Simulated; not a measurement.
# SnO2 (2H monolayer): G0W0 under other settings

Aim: change settings of a G0W0 run on SnO2 (2H monolayer) and see what moves.

Main program and level: unnamed code; G0W0 on PBEsol, plane waves, PAW; PAW set soft_1.

### 1. Set-up

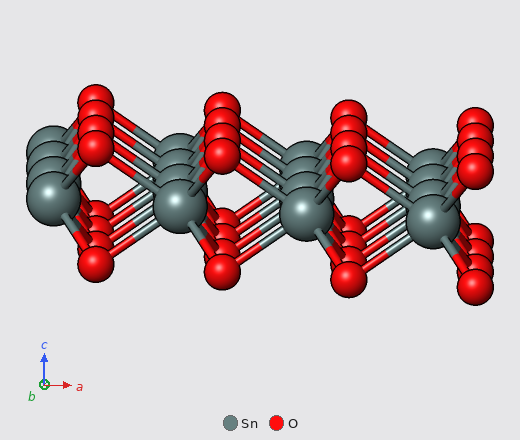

The cell as given, nearly edge on (tin teal, oxygen red). 4×4×1 cells are drawn.

The cell holds 3 atoms: 1 Sn and 2 O. Cell: a = 3.063 Å, b = 3.063 Å, c = 28.100 Å, α = 90.0°, β = 90.0°, γ = 120.0°. Vacuum lies along c.

The structure was relaxed with PBEsol. The runs that relaxed it are not among those shown. The Coulomb interaction is cut off across the vacuum.

### 2. The base run: 6×6×1 mesh, 205 empty bands, screening to 54 eV, PAW set soft_1 files

Now the one-shot GW correction: screening in the RPA, then the self-energy of the levels asked for. This step takes PAW set soft_1 files.

input.yaml

```yaml
crystal:
  lattice:
    - [3.0633657874, 0.0, 0.0]
    - [-1.5316828937, 2.652952593, 0.0]
    - [0.0, 0.0, 28.1]
  atoms:
    - { symbol: Sn, position: [0.3333333333, 0.6666666667, 0.5] }
    - { symbol: O, position: [0.6666666667, 0.3333333333, 0.5434533073] }
    - { symbol: O, position: [0.6666666667, 0.3333333333, 0.4565466927] }
  periodic: [true, true, false]
kpoints:
  mp_grid: { grid: [6, 6, 1] }
hamiltonian:
  xc: pbesol
  pseudopotentials: { kind: paw, paw: { folder: soft_1 }, xc_functional: pbe }
scf:
  occupations: { method: fixed }
gw:
  n_empty_bands: 205
  ecut_chi: 54.0
  qp_bands: [v2, c2]
  qp_kpoints: band_edges
  screening: { model: contour_deformation }
```

Started as:

```bash
> dft run input.yaml --threads 8 --pin off --max-ram 17510MiB --backend cpu --events-out ev --progress --plain --runs-dir out
```

Numbers of over 12 decimals in the logs are rounded to 6 here.

Log:

```text
Engine: dft, aarch64-unknown-linux-gnu
Pseudopotentials: kind: paw
Pseudopotential: Sn, paw, valence charge 14, recommended cutoff 420 eV (normal), soft_1/Sn.paw
Pseudopotential: O, paw, valence charge 6, recommended cutoff 420 eV (normal), soft_1/O.paw
Functional definition: PBEsol
  exchange = pbesol_x
  correlation = pbesol_c
Crystal: 3 atoms, lattice volume = 228.368 Å³
Basis set: ecut = 420 eV, 4437 PW (Γ)
Bands: 17, of which v1, the nominal top of the filled ones, is band 13 counted from 1 (12 counted from 0)
Symmetry: 12 space group operations
Space group: P-6m2 (ITA 187), of the structure as read, at distance tolerance 6.1e-5 Å
k-points: 7 of 36 (time reversal used)
Non-local potential: Sn, projectors of the file, l = 0: 2, l = 1: 2, l = 2: 2, l = 3: 1
Non-local potential: O, projectors of the file, l = 0: 2, l = 1: 2, l = 2: 1
PAW form: soft (Blöchl's): semilocal exchange-correlation on the pseudo side does not see the compensation charge
PAW frozen core: Sn, regenerated for the run's functional, and the local potential with it (the file was generated under x = pbe(κ = 0.804, μ = 0.219515), c = pbe(β = 0.066725))
PAW frozen core: O, regenerated for the run's functional, and the local potential with it (the file was generated under x = pbe(κ = 0.804, μ = 0.219515), c = pbe(β = 0.066725))
PAW one-centre angular grid: Sn, 590 points (default); XC on 64 Gauss nodes
PAW one-centre angular grid: O, 110 points (default); XC on 64 Gauss nodes
Initial density: superposition of atomic densities (neutral atoms: chi_scale 0, normalization atom)
Initial wavefunctions: pseudopotential atomic-orbital guess
Functional: x = pbesol(κ = 0.804, μ = 0.123457), c = pbesol(β = 0.046)
SCF iter   1: F=—  HF=-7072.194421 eV  |F-HF|=—  |Δ(HF+E_count)|=         —  Δρ=5.88e-2  dr2=9.62e0  ethr=3.10e-3  ⟨swp⟩=7.1  Hψ=693  notcnv=0  defer=14
preconditioner: auto → none  [insulator: Δε(μ)=2.406 eV  Ē_g=18.782 eV  n_scr=16 (ndim 8)  ℏωp=12.5 eV  f_vac=0.795  ε∞_Penn≈1.4]
SCF iter   2: F=—  HF=-7070.778125 eV  |F-HF|=—  |Δ(HF+E_count)|=    1.42e0  Δρ=4.94e-2  dr2=4.40e0  ethr=3.10e-3  ⟨swp⟩=5.6  Hψ=485  notcnv=0  defer=14
SCF iter   3: F=—  HF=-7069.627802 eV  |F-HF|=—  |Δ(HF+E_count)|=    1.15e0  Δρ=1.00e-2  dr2=1.06e-1  ethr=3.10e-3  ⟨swp⟩=4.9  Hψ=388  notcnv=0  defer=14
SCF iter   4: F=—  HF=-7069.611447 eV  |F-HF|=—  |Δ(HF+E_count)|=   1.64e-2  Δρ=1.58e-3  dr2=8.36e-3  ethr=4.07e-4  ⟨swp⟩=3.7  Hψ=321  notcnv=0  defer=14
SCF iter   5: F=—  HF=-7069.608226 eV  |F-HF|=—  |Δ(HF+E_count)|=   3.22e-3  Δρ=5.41e-4  dr2=4.56e-4  ethr=3.22e-5  ⟨swp⟩=3.6  Hψ=279  notcnv=0  defer=14
SCF iter   6: F=—  HF=-7069.608127 eV  |F-HF|=—  |Δ(HF+E_count)|=   9.82e-5  Δρ=2.28e-4  dr2=6.42e-5  ethr=1.75e-6  ⟨swp⟩=3.4  Hψ=297  notcnv=0  defer=14
[...]
E_smearing   = -0.000000  (= −TS)
  E_closure    = -0.000000  (closes the sum)
  Σ components = -7069.608111   (vs F -7069.608111, Δ=0.00e0)
--- Band table (eV; the first three rows and the last of 7) ---
  k-point 0: bands = [... 9 lower, -9.8864, -9.3304, -9.3304, -9.2339, -7.8169, -2.6895, -0.2674, -0.0614]
  k-point 1: bands = [... 9 lower, -10.2732, -10.2512, -9.3741, -9.0723, -6.5784, -1.4866, -0.0446, 0.3789]
  k-point 2: bands = [... 9 lower, -11.6993, -10.9348, -9.4593, -8.7461, -5.2436, -2.7524, 0.4129, 1.8748]
  k-point 6: bands = [... 9 lower, -11.9013, -11.6013, -10.5020, -8.5082, -3.6550, -3.5769, 1.4843, 2.0889]
--- G₀W₀: contour deformation, 7 samples at zero and on the imaginary axis and 3 off it, 36 q-points, 205 empty bands' worth ---
  eigenvalues of the whole cell's RPA ε∞ on this k-mesh (on a slab, of 1 + 4πα/V) = 1.1176, 1.9370, 1.9370; static W/v taken at q = 0 is 0.673070
  gw.qp_kpoints: band_edges: 7 of 7 stored k-points solved, in 1 pass; an edge of the gap read off the rows below is read off those points alone
  `?` marks the rows in doubt; gw_qp.tsv's column doubts and the gw_qp event give each row's grounds
    ik  band        ε_KS         Σx   Σc(E_QP)       V_xc       Z   E_QP_lin       E_QP  E_QP is
     0    12     -9.3304   -25.6825     4.2731   -20.9150  0.7092    -9.8347    -9.8248  root
     0    13     -9.2339   -25.1373     4.9476   -19.4594  0.6922    -9.9902    -9.9641  root
     0    14     -7.8169   -14.2269    -1.7318   -17.1131  0.7515    -6.6175    -6.6624  root
     0    15     -2.6895    -8.3694    -3.7264   -13.2282  0.8035    -1.5076    -1.5571  root
     1    12     -9.3741   -25.7362     4.2880   -20.9359  0.7087    -9.8968    -9.8864  root
     1    13     -9.0723   -25.3724     4.9272   -19.7212  0.6939    -9.8209    -9.7963  root
     1    14     -6.5784   -15.1543    -2.1157   -18.5953  0.7486    -5.1673    -5.2531  root
     1    15     -1.4866    -8.9258    -3.8265   -13.9885  0.7897    -0.1712    -0.2504  root
[...]
2    14     -5.2436   -14.3501    -3.0058   -18.8147  0.7499    -3.6493    -3.7849  root ?
     2    15     -2.7524   -10.8409    -4.1232   -16.4182  0.7601    -1.1589    -1.2983  root ?
[...]
3    14     -4.5713   -12.6168    -3.5724   -17.6711  0.7721    -2.9484    -3.0895  root ?
     3    15     -4.0220   -12.8840    -3.4933   -17.8374  0.7506    -2.4232    -2.5620  root ?
[...]
4    14     -5.3721   -15.1746    -2.7917   -19.4353  0.7419    -3.7629    -3.9032  root ?
     4    15     -1.7231   -10.9249    -4.4774   -16.8970  0.7512    -0.0472    -0.2284  root ?
     5    12     -9.9352   -25.3638     4.3779   -20.3737  0.7019   -10.5686   -10.5474  root
     5    13     -8.5820   -26.2827     4.8874   -20.7140  0.6991    -9.2850    -9.2633  root
     5    14     -4.3429   -14.3835    -3.3764   -19.3111  0.7473    -2.6151    -2.7917  root ?
     5    15     -3.2950   -12.4026    -3.8662   -17.7766  0.7556    -1.6224    -1.7871  root ?
     6    12    -10.5020   -24.8897     4.4583   -19.7317  0.7134   -11.2367   -11.2018  root
     6    13     -8.5082   -26.4270     4.8896   -20.8618  0.6996    -9.2041    -9.1838  root
     6    14     -3.6550   -12.0262    -3.6279   -17.0836  0.7532    -2.0969    -2.2255  root ?
     6    15     -3.5769   -15.3185    -3.7830   -20.8137  0.7432    -1.6002    -1.8647  root ?
[key lines of the parts left out:]
SCF converged after 8 iterations
Free energy (F): -7069.608111 eV
Fermi energy:    -8.508191 eV
```

Run time: 20 s. Hardware: 8 threads of Arm Neoverse V2, shared host; peak memory 2.2 GiB.

Reading the cycles: dr2 is the Hartree energy of the density residual (eV), the measure of convergence; HF is the Harris–Foulkes estimate of the energy, which meets the free energy F at convergence.

This step gave:

| Quantity | Value |
| --- | --- |
| bands summed | 218 |
| plane waves in the screening matrix | 195 |
| q-points in the mesh | 36 |
| G0W0 gap on the mesh | 2.521 eV |
| k of the valence top | 0.3333, 0.3333, 0 |
| k of the conduction bottom | 0, 0, 0 |
| starting gap on the mesh | 0.6913 eV |
| Z at the valence top | 0.6996 |
| Z at the conduction bottom | 0.7515 |
| least direct G0W0 gap on the computed points | 3.162 eV |

The gap on the mesh goes from 0.69 eV to 2.52 eV, a correction of +1.83 eV. Between the two edge states, bare exchange in place of the xc potential would open the gap by 8.45 eV, and correlation takes back 6.62 eV.

### 3. Variant: frequency model

input.yaml: that of step 2 with these lines changed.

```diff
@@ -22,2 +22,2 @@
   qp_kpoints: band_edges
-  screening: { model: contour_deformation }
+  screening: { model: godby_needs }
```

Log:

```text
[...]
Crystal: 3 atoms, lattice volume = 228.368 Å³
Basis set: ecut = 420 eV, 4437 PW (Γ)
Bands: 17, of which v1, the nominal top of the filled ones, is band 13 counted from 1 (12 counted from 0)
[... 1 set-up line as in the run before ...]
[...]
k-points: 7 of 36 (time reversal used)
[...]
SCF iter   1: F=—  HF=-7072.194421 eV  |F-HF|=—  |Δ(HF+E_count)|=         —  Δρ=5.88e-2  dr2=9.62e0  ethr=3.10e-3  ⟨swp⟩=7.1  Hψ=693  notcnv=0  defer=14
[...]
SCF iter   8: F=-7069.608111 eV  HF=-7069.608111 eV  |F-HF|=3.19e-8  |Δ(HF+E_count)|=   1.02e-6  Δρ=5.33e-6  dr2=4.83e-8  ethr=3.85e-10  ⟨swp⟩=14.4  Hψ=969  notcnv=0
SCF 1 converged in 8 iterations: F = -7069.608111 eV  dr2 = 4.83e-8
[...]
NSCF: frozen V_eff on 7 k-points
G₀W₀ screening: q 1/7
[... further progress lines ...]
SCF converged after 8 iterations
Free energy (F): -7069.608111 eV
[...]
Internal energy: -7069.608111 eV  (E = F + TS)
E sigma→0 (E₀):  -7069.608111 eV
Fermi energy:    -8.508191 eV
[...]
--- Band table (eV; the first three rows and the last of 7) ---
  k-point 0: bands = [... 9 lower, -9.8864, -9.3304, -9.3304, -9.2339, -7.8169, -2.6895, -0.2674, -0.0614]
  k-point 1: bands = [... 9 lower, -10.2732, -10.2512, -9.3741, -9.0723, -6.5784, -1.4866, -0.0446, 0.3789]
  k-point 2: bands = [... 9 lower, -11.6993, -10.9348, -9.4593, -8.7461, -5.2436, -2.7524, 0.4129, 1.8748]
  k-point 6: bands = [... 9 lower, -11.9013, -11.6013, -10.5020, -8.5082, -3.6550, -3.5769, 1.4843, 2.0889]
--- G₀W₀: ω_p = 36.1993 eV, 36 q-points, 205 empty bands' worth ---
[...]
GN-PPA: 278336/1499973 pairs with Re ω̃² < 0 across q-mesh
[...]
0    12     -9.3304   -25.6825     4.2451   -20.9150  0.7819    -9.8548    -9.8528  root
     0    13     -9.2339   -25.1373     4.8394   -19.4594  0.7790   -10.0781   -10.0724  root
     0    14     -7.8169   -14.2269    -1.5764   -17.1131  0.8184    -6.5021    -6.5070  root
     0    15     -2.6895    -8.3694    -3.6664   -13.2282  0.8505    -1.4876    -1.4972  root
     1    12     -9.3741   -25.7362     4.2555   -20.9359  0.7821    -9.9210    -9.9189  root
     1    13     -9.0723   -25.3724     4.8307   -19.7212  0.7791    -9.8982    -9.8928  root
     1    14     -6.5784   -15.1543    -1.8731   -18.5953  0.8122    -5.0020    -5.0105  root
     1    15     -1.4866    -8.9258    -3.7055   -13.9885  0.8411    -0.1184    -0.1293  root
[...]
6    12    -10.5020   -24.8897     4.3273   -19.7317  0.7841   -11.3387   -11.3327  root
     6    13     -8.5082   -26.4270     4.8366   -20.8618  0.7785    -9.2409    -9.2368  root
     6    14     -3.6550   -12.0262    -3.3364   -17.0836  0.8222    -1.9185    -1.9341  root
     6    15     -3.5769   -15.3185    -3.2920   -20.8137  0.8121    -1.3478    -1.3738  root
```

Elapsed: 19 s, on 8 threads; peak memory 2.2 GiB.

The G0W0 gap on the mesh is 2.730 eV.

Against the base:

```tsv
setting	base	variant
frequency model	contour deformation	plasmon pole
```

```tsv
quantity	variant	base
starting gap on the mesh	0.691	0.691
G0W0 gap on the mesh	2.730	2.521
least direct G0W0 gap on the computed points	3.346	3.162
Z at the valence top	0.778	0.700
Z at the conduction bottom	0.818	0.752
```

### 4. Summary of results

* base: 2.52 eV, 20 s
* frequency model: 2.73 eV, 19 s

What this shows: Frequency model: the gap moves by +0.21 eV. All runs here use a coarse mesh and modest cutoffs; they test settings and are not final values. The mesh in the plane is coarse for a sheet; gap and any exciton binding can still move on denser ones. The many-body steps are scalar-relativistic: spin-orbit coupling is not in them.

[Paths, hosts, dates, memory and timing lines, banners, echoed tables and standing remarks are left out of the program output.]

[Logs are printed without paths, hosts, clocks, repeated set-up lines and the standing remarks that a program may print on its own settings, such as how far it seeks lower states.]

[Runs of the session that timed out or met a known fault of the program may be left out.]

[Cells called generated may have been cut or substituted from an entry of the Crystallography Open Database or the Materials Project.]

[Hosts, paths, dates, database ids (printed as entryN), source tags and the programs' standing remarks are cut or masked in the printed files.]
